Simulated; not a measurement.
BH$_{3}$SOF$_{2}$: geometry relaxation (part 2 of 2)

Continued. System: BH$_{3}$SOF$_{2}$. Method: UKS PBE-D4/def2-SVP. The input holds or restrains some coordinates. It belongs to a series of runs on one base structure; here: pulled along the bonds that form and break, towards end A.

Geometry of the input (Å):
```
B  -0.6741  0.4116  -0.2126
O  1.0298  0.4516  -0.6005
F  -1.3530  0.1767  -1.3178
F  -0.9959  1.4418  0.5372
H  1.1020  -0.6226  0.0816
S  -0.2480  -1.3995  0.9702
H  1.1338  0.2481  -1.5347
H  0.0054  -0.7077  2.0766
```

```
  distance B 0 - S 5 = 3.1920 Å
  distance H 4 - O 1 = 2.2737 Å
  distance B 0 - O 1 = 1.4299 Å
  distance H 4 - S 5 = 1.3628 Å
972 factors; their error is unknown
mean field -19023.15835237 eV, -699.0881750898 hartree, gradient 6.4e-5 eV, S^2 0.000000; 1 other end points of the search recorded, 0 dependent functions left out
the calculation of the forces begins
reference -19023.15838198 eV, -699.0881761779 hartree; 25, 25 occupied and 64, 64 virtual orbitals, 972 factors
Total energy: -19023.29269466 eV, -699.0931120778 hartree
Atom 0 at    -0.529899     0.793591    -0.557722 Å, force     2.093633    -0.071460    -0.398798 eV/Å
Atom 1 at     0.871342     0.745395    -0.838595 Å, force    -2.080263     0.091856     0.314161 eV/Å
Atom 2 at    -1.429253     0.335331    -1.426840 Å, force     0.006177     0.019650     0.034912 eV/Å
Atom 3 at    -0.921665     1.397601     0.557706 Å, force    -0.011903    -0.025170    -0.045256 eV/Å
Atom 4 at     1.049773    -0.988859     0.620995 Å, force     0.031805    -0.023130     0.029358 eV/Å
Atom 5 at     0.114027    -1.779826     1.217552 Å, force    -0.035289    -0.022035     0.026309 eV/Å
Atom 6 at     1.011440     0.299752    -1.696139 Å, force    -0.006284     0.036423     0.041750 eV/Å
Atom 7 at    -0.165765    -0.802986     2.123042 Å, force     0.002124    -0.006133    -0.002436 eV/Å
Dipole moment:     0.222651     0.022354    -0.220706 e Å
```

**Trajectory as extended XYZ (Å, eV, eV/Å), 9 frames, from step=1 to step=9**
```
8
Properties=species:S:1:pos:R:3:forces:R:3 step=1 energy=-19022.19886
B    -0.6741    0.4116   -0.2126    2.4688  -1.2770   0.4419
O     1.0298    0.4516   -0.6005   -1.1702  -0.8797   2.0544
F    -1.3530    0.1767   -1.3178   -0.5012  -0.4084  -0.8479
F    -0.9959    1.4418    0.5372   -0.1199   0.7102   0.6687
H     1.1020   -0.6226    0.0816   -0.7551   1.2809  -0.7576
S    -0.2480   -1.3995    0.9702   -0.1501   0.3625  -1.4178
H     1.1338    0.2481   -1.5347    0.0616  -0.2824  -0.8846
H     0.0054   -0.7077    2.0766    0.1660   0.4940   0.7428
8
Properties=species:S:1:pos:R:3:forces:R:3 step=2 energy=-19022.07735
B    -0.6375    0.5415   -0.3104    3.8004  -0.6036  -0.7428
O     0.9805    0.5606   -0.6492   -2.3709  -0.1200   1.6173
F    -1.3692    0.1793   -1.3377   -0.6756  -0.3008  -0.5362
F    -1.0063    1.4631    0.5434   -0.2091   0.3244   0.5977
H     1.0406   -0.7675    0.1966   -1.5226  -0.2228   0.7887
S    -0.1483   -1.5221    1.0243    0.9861   0.8554  -1.4092
H     1.1333    0.2497   -1.5497   -0.1706  -0.1616  -0.6717
H     0.0068   -0.7046    2.0826    0.1623   0.2291   0.3563
8
Properties=species:S:1:pos:R:3:forces:R:3 step=3 energy=-19022.67805
B    -0.5971    0.6694   -0.4114    4.1889  -0.0296  -1.0718
O     0.9291    0.6812   -0.7048   -3.0458   0.2244   0.8995
F    -1.3799    0.1733   -1.3431   -0.5951  -0.1710  -0.2678
F    -1.0098    1.4629    0.5524   -0.1386   0.0236   0.2625
H     0.9922   -0.9174    0.3114   -1.3036  -0.7422   1.0747
S    -0.0725   -1.6134    1.0677    1.1229   0.7483  -0.7497
H     1.1290    0.2482   -1.5555   -0.3137   0.0204  -0.0852
H     0.0090   -0.7041    2.0833    0.0850  -0.0739  -0.0622
8
Properties=species:S:1:pos:R:3:forces:R:3 step=4 energy=-19023.18772
B    -0.5514    0.8166   -0.5306    2.1859  -0.7146   0.0056
O     0.8710    0.7945   -0.7637   -2.1434   0.2798   0.2260
F    -1.3880    0.1653   -1.3434    0.0588   0.4363   0.0435
F    -1.0031    1.4513    0.5558    0.1684  -0.0155  -0.5946
H     0.9516   -1.0545    0.4177    0.0418  -0.0382   0.0702
S    -0.0032   -1.7134    1.1301   -0.0010   0.1672   0.4166
H     1.1126    0.2511   -1.5419   -0.2861   0.2085   0.0952
H     0.0106   -0.7109    2.0758   -0.0244  -0.3234  -0.2626
8
Properties=species:S:1:pos:R:3:forces:R:3 step=5 energy=-19023.21891
B    -0.5172    0.7230   -0.5189    1.7148   0.6208  -1.5397
O     0.8810    0.7807   -0.8329   -1.9670  -0.2746   0.7926
F    -1.3879    0.3213   -1.4685    0.2766  -0.0936   0.6324
F    -0.9506    1.3550    0.5620    0.0229  -0.2473   0.1253
H     0.8953   -1.0041    0.5208    0.0871  -0.1803  -0.0118
S     0.0580   -1.7850    1.2683    0.0388   0.4505   0.0957
H     1.0591    0.3566   -1.6922   -0.1045   0.0041  -0.0170
H    -0.0376   -0.7474    2.1614   -0.0689  -0.2796  -0.0775
8
Properties=species:S:1:pos:R:3:forces:R:3 step=6 energy=-19023.27237
B    -0.5120    0.7886   -0.5666    1.3674  -0.4921  -0.5214
O     0.8853    0.7637   -0.8495   -2.0656   0.1952   0.5097
F    -1.4096    0.3245   -1.4668    0.5230   0.4063   0.5546
F    -0.9319    1.2894    0.5992    0.1884  -0.0164  -0.5432
H     0.9491   -1.0152    0.5723    0.0762  -0.0908  -0.0341
S     0.0530   -1.7702    1.2678    0.0224   0.2004   0.1699
H     1.0466    0.3662   -1.7245   -0.0596   0.0051  -0.0382
H    -0.0804   -0.7470    2.1681   -0.0523  -0.2077  -0.0973
8
Properties=species:S:1:pos:R:3:forces:R:3 step=7 energy=-19023.28564
B    -0.5142    0.7787   -0.5604    2.1816  -0.0205  -0.3140
O     0.8875    0.7580   -0.8489   -2.1257   0.0050   0.1576
F    -1.4115    0.2972   -1.4159   -0.0293   0.0320  -0.0226
F    -0.8983    1.3713    0.5622   -0.0867   0.0055  -0.0077
H     0.9871   -0.9929    0.5938    0.0860   0.0241   0.0236
S     0.0908   -1.7788    1.2498   -0.0618  -0.1498  -0.0295
H     1.0177    0.3657   -1.7361    0.0308   0.0279   0.1496
H    -0.1591   -0.7993    2.1554    0.0052   0.0757   0.0432
8
Properties=species:S:1:pos:R:3:forces:R:3 step=8 energy=-19023.28884
B    -0.5188    0.7830   -0.5599    2.1275   0.0381  -0.4472
O     0.8788    0.7615   -0.8636   -2.1188   0.0654   0.5642
F    -1.4252    0.3397   -1.4273   -0.0271  -0.0299   0.0109
F    -0.8982    1.3579    0.5736   -0.0423   0.0159  -0.0057
H     1.0104   -0.9569    0.6145    0.0994   0.0194   0.0052
S     0.1199   -1.7775    1.2337   -0.0660  -0.1248  -0.0069
H     1.0135    0.3038   -1.7107    0.0361  -0.0351  -0.1604
H    -0.1804   -0.8115    2.1397   -0.0088   0.0511   0.0400
8
Properties=species:S:1:pos:R:3:forces:R:3 step=9 energy=-19023.29267
B    -0.5299    0.7936   -0.5577    2.0936  -0.0715  -0.3988
O     0.8713    0.7454   -0.8386   -2.0803   0.0919   0.3142
F    -1.4293    0.3353   -1.4268    0.0062   0.0197   0.0349
F    -0.9217    1.3976    0.5577   -0.0119  -0.0252  -0.0453
H     1.0498   -0.9889    0.6210    0.0318  -0.0231   0.0294
S     0.1140   -1.7798    1.2176   -0.0353  -0.0220   0.0263
H     1.0114    0.2998   -1.6961   -0.0063   0.0364   0.0418
H    -0.1658   -0.8030    2.1230    0.0021  -0.0061  -0.0024
```

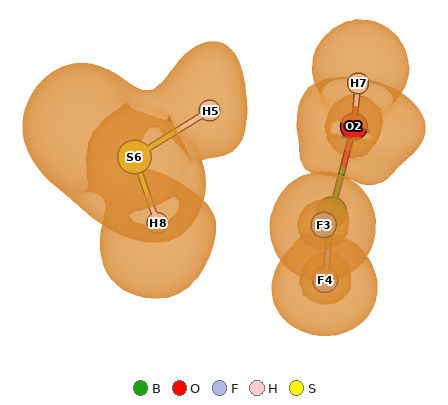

**Figure 1.** Isosurface of the electron localisation function at 0.75 (orange), seen at a tilt. Core shells and regions of very low density are left out. Values along some short contacts: B1···S6 (3.19 Å): the ELF is only about 0.05 between them; a non-bonded, intermolecular contact. B–F (1.33 Å): the ELF peaks at about 0.85 between the atoms (a shared but strongly polarised pair).

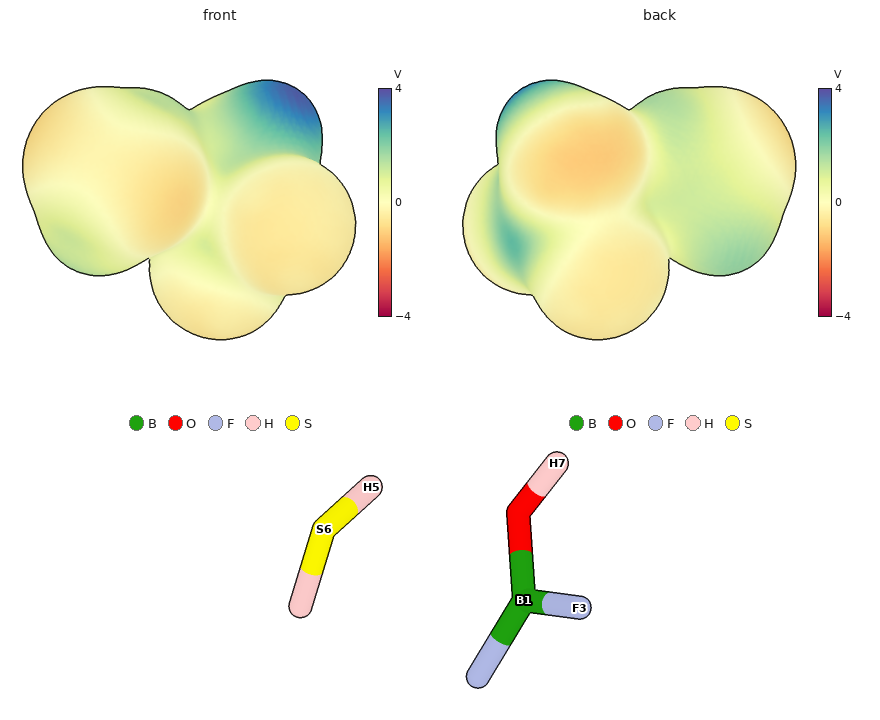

**Figure 2.** The molecular electrostatic potential painted on the density surface at 0.004 e/bohr³, seen at a tilt and from behind; red is negative and blue positive. The bare structure is drawn below in the same view.

**Summary**

```tsv
quantity	value
outcome	converged under the restraints of the input
total energy	−19023.2927 eV
mean-field energy	−19023.1584 eV
largest force (length of the vector) at the end, held atoms and coordinates included	2.132 eV/Å
hardware	2 threads of AMD EPYC (Zen 5), 16 GiB of memory available, shared host
wall time	7.5 s (CPU time 14 s)
peak memory	0.19 GiB
```
